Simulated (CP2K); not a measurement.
Hydroxyacetaldehyde has these distinct C atoms: C2 (bonded to C, O and H) and C3 (bonded to C, O and 2 H).

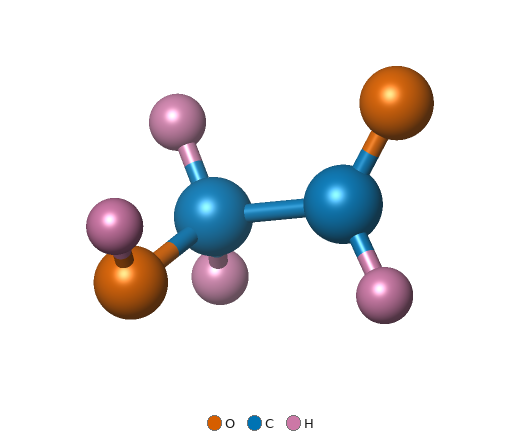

The molecule (oxygen orange, carbon blue, hydrogen pink).

```xyz
8

O    -1.9116    0.4439   -0.3756
C    -1.0001   -0.1865    0.1331
C     0.4132    0.3437    0.2759
O     1.3093   -0.5696   -0.3767
H    -1.1400   -1.2438    0.4687
H     0.7072    0.3558    1.3362
H     0.4755    1.3659   -0.1276
H     1.1465   -0.5095   -1.3341
```

Their partial C K spectra (CP2K XAS_TDP, all-electron GAPW, PBEh(45%), aug-cc-pVDZ, TDA, GW2X-corrected core level, no relativity) are given in random order, each times the number of alike atoms.

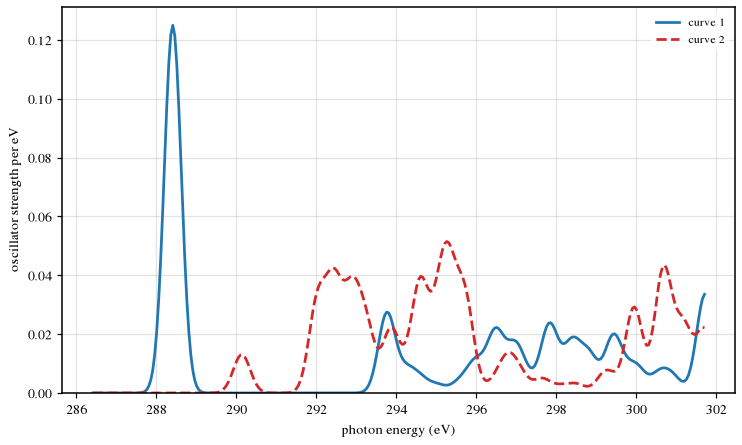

Gaussian full width 0.5 eV, oscillator strength per eV, alike atoms added, rows of zeros left out.

Which curve belongs to which atom?

Curve 1: C2 (bonded to C, O and H), leading line at 288.41 eV (f = 0.067 an atom), ionisation energy 295.83 eV, term value 7.42 eV. Curve 2: C3 (bonded to C, O and 2 H), leading line at 290.13 eV (f = 0.007 an atom), ionisation energy 294.37 eV, term value 4.24 eV. The leading line of an atom is its first one with 35 % of the strongest within 2.5 eV of its lowest line over the strength cut. A line lies at the core ionisation energy, which rises as an atom loses charge to its neighbours or to a π system, less the term value, which is large for a low π* or σ* orbital with weight on that atom.

Measured cost: 14 s on 2 threads of Arm Neoverse V2, shared host (CP2K, core-level spectrum, PBEh(45%), all-electron, C2H4O2, 8 atoms, basis aug-cc-pVDZ).

[Banner, clock and machine lines of the logs are left out without a mark of their own.]

[Logs are printed without paths, hosts, clocks, repeated set-up lines and the standing remarks that a program may print on its own settings, such as how far it seeks lower states.]

[Hosts, paths, dates, database ids (printed as entryN), source tags and the programs' standing remarks are cut or masked in the printed files.]
